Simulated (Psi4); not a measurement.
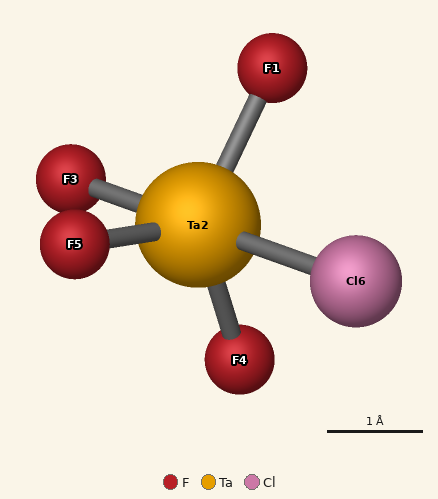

Figure 1. The structure as given in the input (ball-and-stick view, seen at a tilt; atoms are numbered from 1 in the order of the input). Sticks mark near contacts. Bond lengths as drawn: Cl–Ta 2.32 Å and F–Ta 1.84 to 1.87 Å.

**Single-point calculation of TaClF₄**

TaClF₄, computed with MP2/def2-SVPD, RHF, core potentials def2 (Psi4 1.11).

The geometry comes from this level: PBE0-D4/def2-TZVP.

## The input (run.py)
```python
import psi4

psi4.set_memory(1600000000)
psi4.set_num_threads(1)
psi4.core.set_output_file('clf4ta.out', False)

mol = psi4.geometry("""
0 1
F     -1.519000    -0.020400    -1.047800
Ta    -0.021400    -0.043200     0.029300
F     -0.955700    -1.124000     1.242600
F      1.228600    -1.388300    -0.149500
F      0.174400     1.222500     1.356600
Cl     1.135100     1.289300    -1.477500
units angstrom
symmetry c1
""")

psi4.set_options(dict(basis='def2-SVPD', scf_type='df', num_frozen_docc=9, scf_initial_accelerator='ediis'))

E, wfn = psi4.energy("mp2", return_wfn=True)
print('E =', round(E, 9))
```

Hardware: 1 thread of Intel Xeon (Granite Rapids), 64 GiB of memory available, shared host.

Command:
```bash
python run.py
```

## Output
```
=> Loading Basis Set <=

    Name: DEF2-SVPD
    Role: ORBITAL
    Keyword: BASIS

    !!!  WARNING: ECP capability is in beta. Please check occupations closely.  !!!

         ---------------------------------------------------------
                                   SCF
                              RHF Reference
                        1 Threads,   1525 MiB Core
         ---------------------------------------------------------

  ==> Geometry <==

    Molecular point group: c1
    Full point group: C1

    Geometry (in Angstrom), charge = 0, multiplicity = 1:

       Center              X                  Y                   Z               Mass
    ------------   -----------------  -----------------  -----------------  -----------------
         F           -1.571962366747    -0.062798893388    -0.980207896276    18.998403162730
         TA          -0.074362366747    -0.085598893388     0.096892103724   180.947995800000
         F           -1.008662366747    -1.166398893388     1.310192103724    18.998403162730
         F            1.175637633253    -1.430698893388    -0.081907896276    18.998403162730
         F            0.121437633253     1.180101106612     1.424192103724    18.998403162730
         CL           1.082137633253     1.246901106612    -1.409907896276    34.968852682000

  Running in c1 symmetry.

  Rotational constants: A =      0.08694  B =      0.04882  C =      0.04876 [cm^-1]
  Rotational constants: A =   2606.50718  B =   1463.53943  C =   1461.78756 [MHz]
  Nuclear repulsion =  374.238082570952088

  Charge       = 0
  Multiplicity = 1
  Electrons    = 66
  Nalpha       = 33
  Nbeta        = 33

  ==> Algorithm <==

  SCF Algorithm Type is DF.
  DIIS enabled.
  MOM disabled.
  Fractional occupation disabled.
  Guess Type is SAD.
  Energy threshold   = 1.00e-08
  Density threshold  = 1.00e-08
  Integral threshold = 1.00e-12

  ==> Primary Basis <==

  Basis Set: DEF2-SVPD
    Blend: DEF2-SVPD
    Number of shells: 60
    Number of basis functions: 154
    Number of Cartesian functions: 169
    Spherical Harmonics?: true
    Max angular momentum: 3

  Core potential: DEF2-SVPD
    Number of shells: 4
    Number of ECP primitives: 10
    Number of ECP core electrons: 60
    Max angular momentum: 3

   => Loading Basis Set <=

    Name: (DEF2-SVPD AUX)
    Role: JKFIT
    Keyword: DF_BASIS_SCF

  ==> Integral Setup <==

  DFHelper Memory: AOs need 0.125 GiB; user supplied 1.118 GiB.
  SCF_SUBTYPE=INCORE selected. In-core MEM_DF algorithm will be used.
  Using in-core AOs.

  ==> MemDFJK: Density-Fitted J/K Matrices <==

    J tasked:                   Yes
    K tasked:                   Yes
    wK tasked:                   No
    Memory [MiB]:              1144
    Algorithm:                 Core
    Schwarz Cutoff:           1E-12
    Mask sparsity (%):       1.7963
    Fitting Condition:        1E-10

   => Auxiliary Basis Set <=

  Basis Set: (DEF2-SVPD AUX)
    Blend: DEF2-UNIVERSAL-JKFIT
    Number of shells: 183
    Number of basis functions: 663
    Number of Cartesian functions: 868
    Spherical Harmonics?: true
    Max angular momentum: 6

  Minimum eigenvalue in the overlap matrix is 9.2322899819E-04.
  Reciprocal condition number of the overlap matrix is 1.2469500669E-04.
    Using symmetric orthogonalization.

  ==> Pre-Iterations <==

  SCF Guess: Superposition of Atomic Densities via on-the-fly atomic UHF (no occupation information).

   -------------------------
    Irrep   Nso     Nmo
   -------------------------
     A        154     154
   -------------------------
    Total     154     154
   -------------------------

  ==> Iterations <==

                           Total Energy        Delta E     RMS |[F,P]|

   @DF-RHF iter SAD:  -911.42602742490965   -9.11426e+02   0.00000e+00
   @DF-RHF iter   1:  -913.14524199343020   -1.71921e+00   6.22537e-03 EDIIS/DIIS
   @DF-RHF iter   2:  -913.24323594412249   -9.79940e-02   5.63140e-03 EDIIS/DIIS
   @DF-RHF iter   3:  -913.51466956190370   -2.71434e-01   4.09446e-04 EDIIS/DIIS
   @DF-RHF iter   4:  -913.51829437708909   -3.62482e-03   1.01038e-04 EDIIS/DIIS
   @DF-RHF iter   5:  -913.51867736265456   -3.82986e-04   3.50316e-05 DIIS
   @DF-RHF iter   6:  -913.51872657111858   -4.92085e-05   9.46316e-06 DIIS
   @DF-RHF iter   7:  -913.51872940349313   -2.83237e-06   3.58704e-06 DIIS
   @DF-RHF iter   8:  -913.51872973357456   -3.30081e-07   1.30431e-06 DIIS
   @DF-RHF iter   9:  -913.51872978154881   -4.79743e-08   4.27646e-07 DIIS
   @DF-RHF iter  10:  -913.51872978810445   -6.55564e-09   1.43304e-07 DIIS
   @DF-RHF iter  11:  -913.51872978908000   -9.75547e-10   4.10013e-08 DIIS
   @DF-RHF iter  12:  -913.51872978914616   -6.61657e-11   1.14395e-08 DIIS
   @DF-RHF iter  13:  -913.51872978915253   -6.36646e-12   3.32962e-09 DIIS
  Energy and wave function converged.

  ==> Post-Iterations <==

    Orbital Energies [Eh]
    ---------------------

    Doubly Occupied:

       1A   -104.819027     2A    -26.350368     3A    -26.349952
       4A    -26.349884     5A    -26.316409     6A    -10.580969
       7A     -8.055044     8A     -8.053329     9A     -8.053326
      10A     -3.406214    11A     -1.998867    12A     -1.998857
      13A     -1.980756    14A     -1.610167    15A     -1.567312
      16A     -1.566896    17A     -1.553012    18A     -1.103375
      19A     -0.770498    20A     -0.763719    21A     -0.763550
      22A     -0.746618    23A     -0.746605    24A     -0.726547
      25A     -0.706082    26A     -0.703913    27A     -0.697320
      28A     -0.697306    29A     -0.662953    30A     -0.662805
      31A     -0.541861    32A     -0.495358    33A     -0.495291

    Virtual:

      34A      0.012499    35A      0.012623    36A      0.049907
      37A      0.070695    38A      0.070876    39A      0.092059
      40A      0.098624    41A      0.098627    42A      0.118773
      43A      0.159742    44A      0.159799    45A      0.192244
      46A      0.194278    47A      0.194389    48A      0.212800
      49A      0.227416    50A      0.262212    51A      0.262288
      52A      0.266733    53A      0.291424    54A      0.291559
      55A      0.309166    56A      0.322024    57A      0.327748
      58A      0.327805    59A      0.359059    60A      0.359106
      61A      0.379086    62A      0.380240    63A      0.380332
      64A      0.404543    65A      0.416395    66A      0.416710
      67A      0.463265    68A      0.474687    69A      0.474991
      70A      0.535523    71A      0.535569    72A      0.536192
      73A      0.545680    74A      0.611556    75A      0.620740
      76A      0.621125    77A      0.698819    78A      0.698873
      79A      0.707152    80A      0.784357    81A      0.784892
      82A      0.843289    83A      0.861101    84A      0.872815
      85A      0.873408    86A      0.901150    87A      0.901748
      88A      0.954728    89A      0.955289    90A      0.960168
      91A      0.974085    92A      1.037310    93A      1.037344
      94A      1.055835    95A      1.062352    96A      1.069263
      97A      1.069499    98A      1.160490    99A      1.169030
     100A      1.169125   101A      1.220983   102A      1.221456
     103A      1.242819   104A      1.243015   105A      1.323724
     106A      1.370202   107A      1.370372   108A      1.412865
     109A      1.429251   110A      1.429926   111A      1.468713
     112A      1.596034   113A      1.693939   114A      1.729967
     115A      1.730591   116A      1.797988   117A      1.838796
     118A      1.838922   119A      1.869702   120A      1.871136
     121A      1.878011   122A      1.946903   123A      1.999924
     124A      1.999986   125A      2.088184   126A      2.155768
     127A      2.155955   128A      2.158720   129A      2.447171
     130A      2.685218   131A      2.689827   132A      2.851293
     133A      3.650611   134A      3.675821   135A      3.676031
     136A      3.699207   137A      3.699229   138A      3.716594
     139A      3.716961   140A      3.729138   141A      3.729566
     142A      3.749604   143A      3.766180   144A      3.766545
     145A      3.786626   146A      3.803194   147A      3.803309
     148A      3.809326   149A      3.912325   150A      3.913822
     151A      3.955993   152A      4.080604   153A     71.056257
     154A    643.583272

    Final Occupation by Irrep:
              A
    DOCC [    33 ]
    NA   [    33 ]
    NB   [    33 ]

  @DF-RHF Final Energy:  -913.51872978915253

   => Energetics <=

    Nuclear Repulsion Energy =            374.2380825709520877
    One-Electron Energy =               -2031.7252441052528411
    Two-Electron Energy =                 743.9684317451483366
    Total Energy =                       -913.5187297891525304

Computation Completed

Properties will be evaluated at   0.000000,   0.000000,   0.000000 [a0]

Properties computed using the SCF density matrix

 Multipole Moments:

 ------------------------------------------------------------------------------------
     Multipole            Electronic (a.u.)      Nuclear  (a.u.)        Total (a.u.)
 ------------------------------------------------------------------------------------

 L = 1.  Multiply by 2.5417464519 to convert [e a0] to [Debye]
 Dipole X            :        -11.0673785           11.1072126            0.0398341
 Dipole Y            :        -12.7386392           12.7865919            0.0479527
 Dipole Z            :         14.4215088          -14.4723185           -0.0508097
 Magnitude           :                                                    0.0804229

 ------------------------------------------------------------------------------------

	total time  =          3 seconds =       0.05 minutes

  //>>>>>>>>>>>>>>>>>>>>>>>>>>>>>>>>>>>//
  //               DFMP2               //
  //<<<<<<<<<<<<<<<<<<<<<<<<<<<<<<<<<<<//

   => Loading Basis Set <=

    Name: (DEF2-SVPD AUX)
    Role: RIFIT
    Keyword: DF_BASIS_MP2

	 --------------------------------------------------------
	                          DF-MP2
	      2nd-Order Density-Fitted Moller-Plesset Theory
	              RMP2 Wavefunction,   1 Threads

	 --------------------------------------------------------

   => Auxiliary Basis Set <=

  Basis Set: (DEF2-SVPD AUX)
    Blend: DEF2-SVPD-RI
    Number of shells: 139
    Number of basis functions: 483
    Number of Cartesian functions: 593
    Spherical Harmonics?: true
    Max angular momentum: 5

	 --------------------------------------------------------
	                 NBF =   154, NAUX =   483
	 --------------------------------------------------------
	   CLASS    FOCC     OCC    AOCC    AVIR     VIR    FVIR
	   PAIRS       9      33      24     121     121       0
	 --------------------------------------------------------

	-----------------------------------------------------------
	 ==================> DF-MP2 Energies <====================
	-----------------------------------------------------------
	 Reference Energy          =    -913.5187297891525304 [Eh]
	 Singles Energy            =      -0.0000000000000000 [Eh]
	 Same-Spin Energy          =      -0.3650192946693351 [Eh]
	 Opposite-Spin Energy      =      -0.8774481977562785 [Eh]
	 Correlation Energy        =      -1.2424674924256136 [Eh]
	 Total Energy              =    -914.7611972815781201 [Eh]
	-----------------------------------------------------------
	 ================> DF-SCS-MP2 Energies <==================
	-----------------------------------------------------------
	 SCS Same-Spin Scale       =       0.3333333333333333 [-]
	 SCS Opposite-Spin Scale   =       1.2000000000000000 [-]
	 SCS Same-Spin Energy      =      -0.1216730982231117 [Eh]
	 SCS Opposite-Spin Energy  =      -1.0529378373075342 [Eh]
	 SCS Correlation Energy    =      -1.1746109355306460 [Eh]
	 SCS Total Energy          =    -914.6933407246831393 [Eh]
	-----------------------------------------------------------

	total time  =          0 seconds =       0.00 minutes
```

## Standard output
```
E = -914.761197282
```

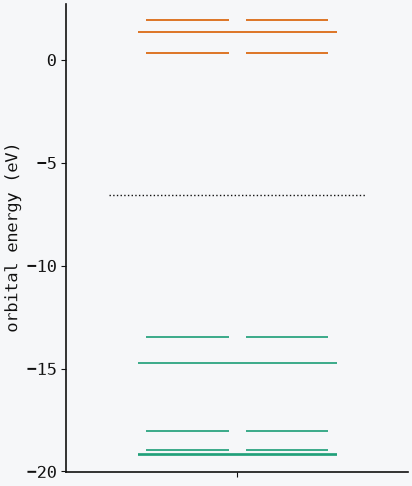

Figure 2. Orbital energies near the frontier (SCF reference); the dotted line parts filled from empty levels, and levels within 0.02 eV of each other stand side by side. Highest filled −13.48 eV, lowest empty 0.34 eV, 13.82 eV apart.

## Key numbers

```tsv
quantity	value
outcome	converged
total energy	−914.761197 hartree
SCF energy	−913.518730 hartree
MP2 energy	−914.761197 hartree
correlation energy	−1.242467 hartree
basis functions	154
HOMO of the SCF reference	−13.48 eV
LUMO of the SCF reference	0.34 eV
wall time	3.6 s
peak memory	0.34 GiB
```
